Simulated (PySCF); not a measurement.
## Run report: AlNH$_{5}$F, geometry relaxation

- system: AlNH$_{5}$F
- method: PBE0-D3(BJ)/def2-SVP geometry optimisation, gas phase (PySCF 2.14.0)

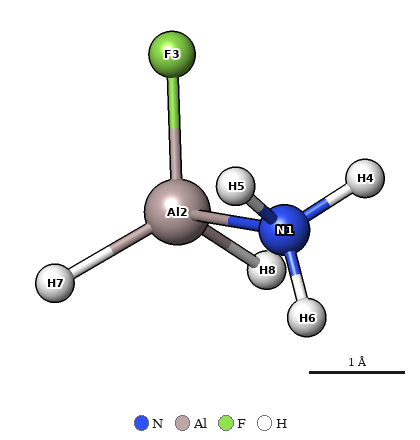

The input geometry (ball-and-stick view, seen at a tilt; atoms are numbered from 1 in the order of the input). Sticks mark near contacts.

Input file
```
{"job": {"xc": "PBE0", "basis": "def2-SVP", "d3": "d3bj", "grid": 1, "shake": 0.01, "kind": "geom"}, "charge": 0, "multiplicity": 1}
N     -0.968530    -0.044750    -0.060650
Al     1.076400    -0.065320     0.045870
F      1.198440     1.560380     0.360600
H     -1.313390     0.328490     0.820590
H     -1.253580     0.641890    -0.798510
H     -1.439950    -0.902710    -0.271010
H      1.450420    -0.520000    -1.382630
H      1.305320    -1.017090     1.233270
```

The first line tells a small driver script what to run in PySCF; the rest is the geometry in Å.

Hardware: 1 CPU thread, shared host.

Launch command:
```bash
OMP_NUM_THREADS=1 python <driver script> task.json out
```

Output
```
step   0  E = -399.65061607  max force = 0.031168
step   1  E = -399.65240068  max force = 0.007702
step   2  E = -399.65334178  max force = 0.003540
step   3  E = -399.65381438  max force = 0.003471
step   4  E = -399.65400541  max force = 0.002559
step   5  E = -399.65410603  max force = 0.001382
step   6  E = -399.65412276  max force = 0.000523
step   7  E = -399.65412866  max force = 0.000192
optimisation converged
```

Trajectory as extended XYZ (Å, eV, eV/Å), 8 frames, from step=0 to step=7
```
8
Properties=species:S:1:pos:R:3:forces:R:3 step=0 energy=-10875.04719
N    -0.9685   -0.0447   -0.0607    0.1171   1.6027  -0.8291
Al    1.0764   -0.0653    0.0459   -0.2839  -0.3386  -0.2014
F     1.1984    1.5604    0.3606    0.0835   0.9433   0.2031
H    -1.3134    0.3285    0.8206   -0.1846  -0.0517   0.1673
H    -1.2536    0.6419   -0.7985    0.3044  -0.6532   0.7279
H    -1.4400   -0.9027   -0.2710   -0.3872  -0.8285  -0.0448
H     1.4504   -0.5200   -1.3826    0.2109  -0.1742  -0.7679
H     1.3053   -1.0171    1.2333    0.1398  -0.4999   0.7449
8
Properties=species:S:1:pos:R:3:forces:R:3 step=1 energy=-10875.09575
N    -0.9891    0.0025   -0.0904    0.1676  -0.3952   0.1439
Al    1.0609   -0.1180    0.1300    0.0636   0.0030   0.1607
F     1.2032    1.5510    0.4254    0.0001  -0.2108  -0.0386
H    -1.4943    0.4299    0.6873    0.1249   0.0975  -0.0220
H    -0.9988    0.6422   -0.8786   -0.3961   0.1962  -0.2243
H    -1.4857   -0.8560   -0.3459    0.1380   0.1650  -0.0778
H     1.4522   -0.5830   -1.3622   -0.0668   0.0631   0.1195
H     1.3063   -1.0866    1.3837   -0.0314   0.0811  -0.0613
8
Properties=species:S:1:pos:R:3:forces:R:3 step=2 energy=-10875.12136
N    -0.9814    0.0018   -0.1016    0.1612   0.0506  -0.1334
Al    1.0655   -0.1209    0.1369   -0.0171   0.0306   0.0329
F     1.2152    1.5424    0.4299    0.0186  -0.0699   0.0185
H    -1.4698    0.4254    0.6877    0.0377   0.0127   0.0526
H    -1.0530    0.6523   -0.8877   -0.1820  -0.0325   0.0282
H    -1.4706   -0.8564   -0.3564    0.0142  -0.0109  -0.0209
H     1.4530   -0.5781   -1.3482    0.0018  -0.0024   0.0130
H     1.2955   -1.0845    1.3886   -0.0343   0.0218   0.0092
8
Properties=species:S:1:pos:R:3:forces:R:3 step=3 energy=-10875.13422
N    -0.9711    0.0060   -0.1191    0.0191   0.1785  -0.1281
Al    1.0711   -0.1156    0.1345   -0.0656  -0.0034  -0.0359
F     1.2337    1.5382    0.4496    0.0360   0.0333   0.0146
H    -1.4375    0.4144    0.6924    0.0061  -0.0648   0.0542
H    -1.1189    0.6591   -0.8931   -0.0015  -0.0405   0.0321
H    -1.4497   -0.8599   -0.3648   -0.0162  -0.0771   0.0469
H     1.4690   -0.5824   -1.3408    0.0471  -0.0019  -0.0243
H     1.2580   -1.0779    1.3904   -0.0251  -0.0242   0.0404
8
Properties=species:S:1:pos:R:3:forces:R:3 step=4 energy=-10875.13942
N    -0.9692    0.0109   -0.1314   -0.0550   0.1316  -0.0727
Al    1.0699   -0.1121    0.1308   -0.0173   0.0044  -0.0674
F     1.2564    1.5365    0.4554    0.0160   0.0458   0.0240
H    -1.4190    0.4002    0.6993    0.0003  -0.0558   0.0276
H    -1.1629    0.6635   -0.8955    0.0545  -0.0299   0.0285
H    -1.4377   -0.8650   -0.3641    0.0038  -0.0557   0.0480
H     1.5009   -0.5744   -1.3370    0.0276  -0.0152  -0.0105
H     1.2164   -1.0776    1.3918   -0.0300  -0.0253   0.0225
8
Properties=species:S:1:pos:R:3:forces:R:3 step=5 energy=-10875.14215
N    -0.9669    0.0168   -0.1413   -0.0711   0.0368  -0.0033
Al    1.0699   -0.1046    0.1228   -0.0063  -0.0035  -0.0233
F     1.2724    1.5387    0.4675    0.0103   0.0205  -0.0014
H    -1.4029    0.3855    0.7063    0.0014  -0.0115  -0.0018
H    -1.1925    0.6673   -0.8971    0.0399  -0.0134   0.0141
H    -1.4212   -0.8713   -0.3594    0.0212  -0.0152   0.0110
H     1.5288   -0.5726   -1.3356    0.0134   0.0051   0.0033
H     1.1669   -1.0779    1.3860   -0.0089  -0.0187   0.0014
8
Properties=species:S:1:pos:R:3:forces:R:3 step=6 energy=-10875.14261
N    -0.9688    0.0180   -0.1418   -0.0269  -0.0035   0.0212
Al    1.0682   -0.1035    0.1221    0.0091   0.0097  -0.0056
F     1.2777    1.5393    0.4678   -0.0011  -0.0011   0.0037
H    -1.4046    0.3826    0.7076   -0.0001   0.0014  -0.0068
H    -1.1934    0.6681   -0.8972    0.0100   0.0024  -0.0066
H    -1.4173   -0.8736   -0.3585    0.0152   0.0002  -0.0027
H     1.5387   -0.5666   -1.3342   -0.0015  -0.0017   0.0031
H     1.1540   -1.0824    1.3833   -0.0046  -0.0075  -0.0063
8
Properties=species:S:1:pos:R:3:forces:R:3 step=7 energy=-10875.14277
N    -0.9693    0.0186   -0.1415    0.0000  -0.0028   0.0099
Al    1.0681   -0.1024    0.1227    0.0007   0.0057   0.0089
F     1.2779    1.5398    0.4723    0.0002  -0.0080   0.0011
H    -1.4076    0.3824    0.7066   -0.0020   0.0029  -0.0053
H    -1.1898    0.6685   -0.8981   -0.0042   0.0001  -0.0047
H    -1.4138   -0.8744   -0.3599    0.0062   0.0026  -0.0050
H     1.5396   -0.5644   -1.3335   -0.0021   0.0027   0.0004
H     1.1495   -1.0861    1.3806    0.0013  -0.0032  -0.0053
```

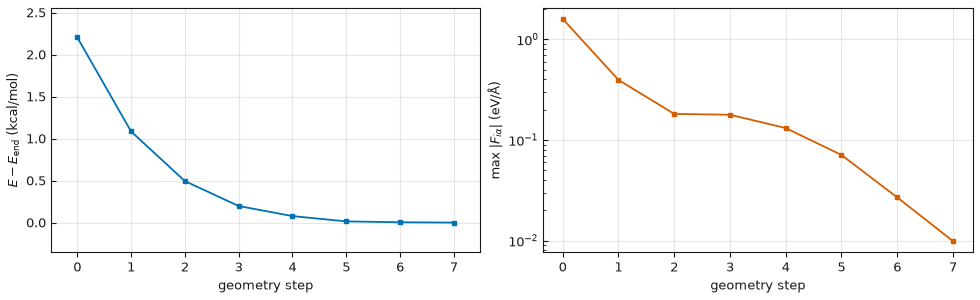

Progress of the relaxation, step by step (steps are counted from 0).

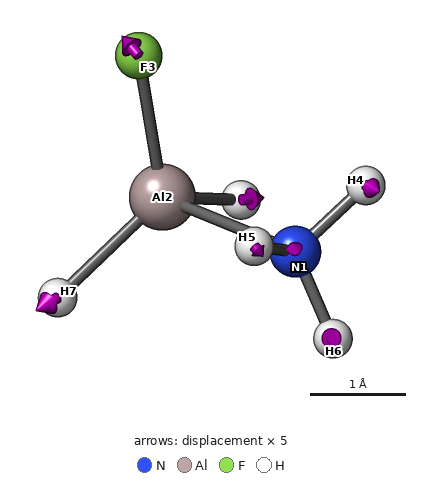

The starting structure with the displacements as pink arrows, magnified 5 times (ball-and-stick view, seen at a tilt). The two geometries are laid on each other by the best rigid fit. The largest move after the best rigid fit is that of H7, 0.067 Å. By element the largest moves are H 0.067 Å, F 0.063 Å, N 0.029 Å, Al 0.006 Å. Among the contacts that change: Al2–H8 1.539 → 1.599 Å, Al2–H7 1.545 → 1.599 Å, Al2–F3 1.660 → 1.692 Å, N1–H5 1.047 → 1.021 Å. Among the angles that change: Al2–N1–H6 118.2° → 114.0°, Al2–N1–H4 107.3° → 109.8°, H4–N1–H6 109.7° → 107.6°. After 7 geometry steps the energy has fallen by 2.20 kcal/mol. The largest force component goes from 1.6 to 0.0099 eV/Å. (Atoms are counted from 1 in the order of the input.)

Key numbers

| quantity | value |
| --- | --- |
| outcome | converged |
| total energy | −399.654129 hartree |
| dipole moment | 5.88 D |
| point group | Cs |
| wall time | 19 s |
| peak memory | 0.31 GiB |

Hardware used: one thread of Arm Neoverse N1. The machine was shared with other jobs.
